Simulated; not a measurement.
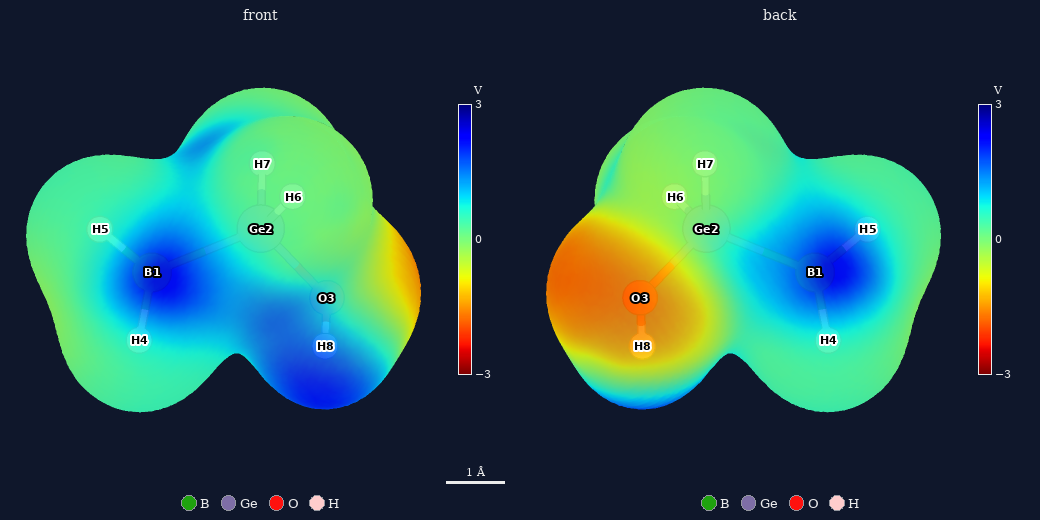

BGeH₅O. The electrostatic potential painted on the density surface at 0.002 e/bohr³, seen from the front and from behind; the colour scale runs from red (negative) to blue (positive).

Theory: RKS B3LYP/def2-SVP.

```xyz
8

B    -1.1611    0.7172   -0.7872
Ge    0.5194    0.0738    0.2335
O     0.4083   -1.6352    0.7963
H    -2.1987    0.1031   -0.7697
H    -1.1227    1.7542   -1.4023
H     0.7642    1.0096    1.4537
H     1.7918    0.0708   -0.6377
H    -0.4377   -1.8253    1.2221
```

Which sites attract a positive test charge, and which a negative one?

Answer. A positive charge is drawn to the negative regions and a negative charge to the positive ones. The most negative region (about −1.8 V, or −42 kcal/mol for a unit charge) lies over O3, the most positive (about +2.2 V, or +51 kcal/mol for a unit charge) over B1 and H8. O3 is a likely acceptor of a hydrogen bond.

Cost: the B3LYP/def2-SVP relaxation behind this (8 atoms in its input) took 20 s of wall time on one thread of Intel Xeon 6975P-C (Granite Rapids), with a peak memory of 0.18 GiB. The host was shared with other jobs. The program was a development build.
